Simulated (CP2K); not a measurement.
# Inner-shell spectrum of fluoroacetonitrile, part 3 of 3

Where do the core excitations of fluoroacetonitrile lie (C K and N K edges), and which settings decide that?

CP2K 2026.2; core excitations of fluoroacetonitrile by linear-response TDDFT with core-valence separation.

So far. Step 8 (Another functional, N K edge): For N1 the rule picks another line of the list in the two runs, so no shift is given. Step 9 (Another basis, C K edge): Against PBEh(45%) in aug-cc-pVTZ, the leading lines move by +0.09 eV (C2, to 281.76) and +0.01 eV (C3, to 284.66).

### Step 10. Another basis, N K edge (continued)

Level of this step: core excitations by linear-response TDDFT with core-valence separation, all-electron GAPW, PBEh(45%) (CP2K).

Against PBEh(45%) in aug-cc-pVTZ, the leading line moves by -0.01 eV, to 394.73 eV.

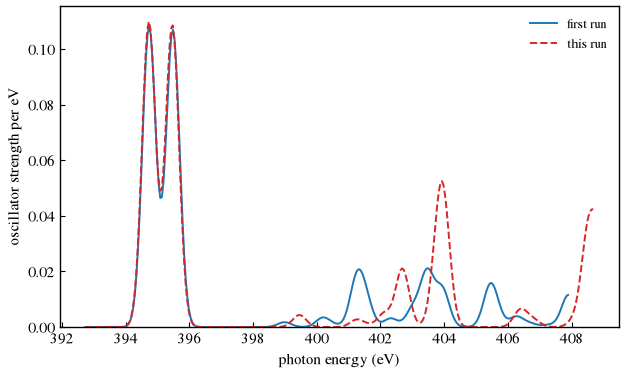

This run beside the first.

### Step 11. Another basis, C K edge

Changed: basis from aug-cc-pVTZ to aug-cc-pVDZ.

Contents of run.inp:

```
&GLOBAL
  PROJECT mol
  RUN_TYPE ENERGY
  PRINT_LEVEL LOW
  PREFERRED_DIAG_LIBRARY SCALAPACK
&END GLOBAL
&FORCE_EVAL
  &DFT
    BASIS_SET_FILE_NAME EMSL_BASIS_SETS
    POTENTIAL_FILE_NAME POTENTIAL
    AUTO_BASIS RI_XAS MEDIUM
    CHARGE 0
    &MGRID
      CUTOFF 300
      REL_CUTOFF 50
      NGRIDS 5
    &END MGRID
    &QS
      METHOD GAPW
    &END QS
    &POISSON
      PERIODIC NONE
      PSOLVER WAVELET
    &END POISSON
    &SCF
      SCF_GUESS ATOMIC
      EPS_SCF 1.0E-07
      MAX_SCF 60
    &END SCF
    &XC
      &XC_FUNCTIONAL
        &HYB_GGA_XC_PBEH
          _BETA 0.45
        &END HYB_GGA_XC_PBEH
      &END XC_FUNCTIONAL
      &HF
        FRACTION 0.45
        &MEMORY
          MAX_MEMORY 4800
        &END MEMORY
      &END HF
    &END XC
    &XAS_TDP
      &DONOR_STATES
        DEFINE_EXCITED BY_INDEX
        ATOM_LIST 2 3
        STATE_TYPES 1s 1s
        N_SEARCH 4
        LOCALIZE
      &END DONOR_STATES
      TAMM_DANCOFF T
      N_EXCITED 30
      GRID C 150 200
      &KERNEL
        RI_REGION 3
        &XC_FUNCTIONAL
          &HYB_GGA_XC_PBEH
            _BETA 0.45
          &END HYB_GGA_XC_PBEH
        &END XC_FUNCTIONAL
        &EXACT_EXCHANGE
          FRACTION 0.45
        &END EXACT_EXCHANGE
      &END KERNEL
    &END XAS_TDP
    &LOCALIZE
    &END LOCALIZE
  &END DFT
  &SUBSYS
    &CELL
      ABC 12 12 12
      PERIODIC NONE
    &END CELL
    &TOPOLOGY
      &CENTER_COORDINATES
      &END CENTER_COORDINATES
    &END TOPOLOGY
    &COORD
      N     2.148267    0.116848   -0.008736
      C     0.989458    0.019353   -0.002993
      C    -0.470110   -0.086536    0.008563
      F    -1.038759    1.185351   -0.147835
      H    -0.813830   -0.505876    0.966119
      H    -0.815026   -0.729140   -0.815119
    &END COORD
    &KIND N
      BASIS_SET aug-cc-pVDZ
      POTENTIAL ALL
    &END KIND
    &KIND C
      BASIS_SET aug-cc-pVDZ
      POTENTIAL ALL
    &END KIND
    &KIND F
      BASIS_SET aug-cc-pVDZ
      POTENTIAL ALL
    &END KIND
    &KIND H
      BASIS_SET aug-cc-pVDZ
      POTENTIAL ALL
    &END KIND
  &END SUBSYS
&END FORCE_EVAL
```

Command:

```sh
> OMP_NUM_THREADS=2 cp2k.psmp -i run.inp -o run.out
```

Numbers of over 12 decimals in the logs are rounded to 6 here.

Output:

```text
 [... SCF ...]
 Total energy:                                              -231.756253
 [...]
  # Start of calculations for donor state of type 1s for atom   2 of kind C
    The following localized MO(s) have been associated with the donor state(s)
    based on the overlap with the components of a minimal STO basis:
                                             Spin   MO index     overlap(sum)
                                                1          4          0.99656
[...]
Mulliken population analysis retricted to the associated MO(s) yields:
                                                  Spin  MO index     charge
                                                     1         3      0.994
    Calculations done:
    First singlet XAS excitation energy (eV):                284.928713
  !===========================================================================!
  !     End of TDDFPT driven X-rays absorption spectroscopy calculations      !
  !===========================================================================!
 ENERGY| Total FORCE_EVAL ( QS ) energy [hartree]           -231.756253
```

Wall time 45 s (2 threads of Arm Neoverse V1, shared host); peak memory 1.2 GiB.

Against PBEh(45%) in aug-cc-pVTZ, the leading lines move by +0.40 eV (C2, to 282.07) and +0.28 eV (C3, to 284.93).

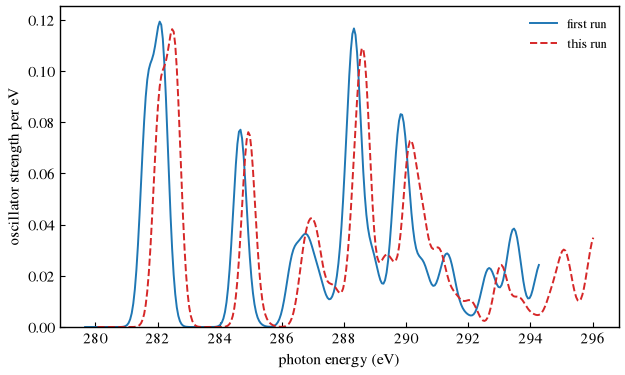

This run beside the first.

### Step 12. The C K edge level by level

```csv
level,exact exchange (%),C2 (eV),C3 (eV)
PBEh(45%),45,281.67,284.65
BHandHLYP,50,283.64,286.71
PBEh(45%) + GW2X,45,287.02,290.28
```

Leading lines.

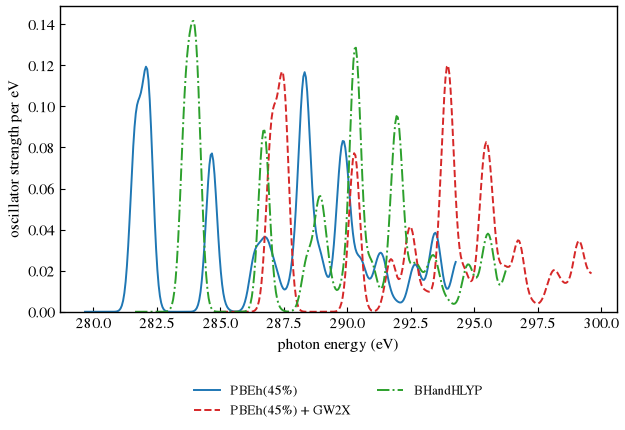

The spectrum at each level.

### Step 13. The N K edge level by level

```
           level  exact exchange (%)  N1 (eV)
             PBE                   0  379.62*
       PBEh(45%)                  45   394.74
PBEh(45%) + GW2X                  45   398.57
```

Leading lines; a star marks one with a weaker line over the strength cut below it.

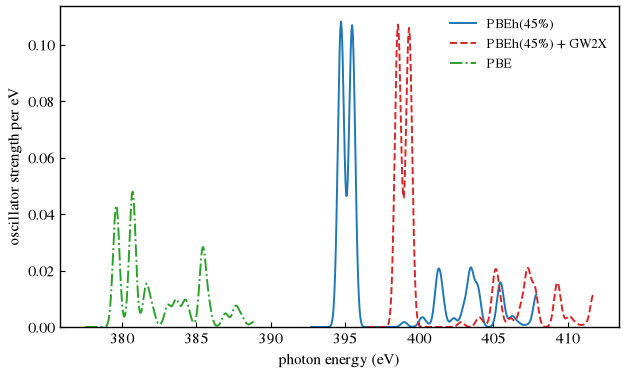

The spectrum at each level.

### Step 14. Summary of results

```json
{
  "C 1s ionisation energy, PBEh(45%) + GW2X": "C2 292.87 and C3 295.38 eV",
  "N 1s ionisation energy, PBEh(45%) + GW2X": "N1 404.88 eV",
  "C K edge, leading lines, PBEh(45%) + GW2X": "C2 287.02 eV and C3 290.28 eV",
  "N K edge, leading lines, PBEh(45%) + GW2X": "N1 398.57 eV"
}
```

What this shows: At the C K edge the leading line of C2 moves from 281.7 eV (PBEh(45%)) to 283.6 eV (BHandHLYP); with GW2X it lies at 287.0 eV (PBEh(45%)). At PBEh(45%) + GW2X the leading lines run from C2 (bonded to C and N) to C3 (bonded to C, F and 2 H) over 3.26 eV. Lines are vertical, at one geometry, with no vibrational structure. GW2X ionisation energies and lines can be off by 1 to 2 eV either way, and a good line position may hide errors that cancel. These values hold no scalar relativity, about 0.1 eV for C 1s. Rydberg lines, and the discretised continuum above threshold, depend on the basis and the box.

[Banner, clock and machine lines of the logs are left out without a mark of their own.]

[Logs are printed without paths, hosts, clocks, repeated set-up lines and the standing remarks that a program may print on its own settings, such as how far it seeks lower states.]

[Hosts, paths, dates, database ids (printed as entryN), source tags and the programs' standing remarks are cut or masked in the printed files.]
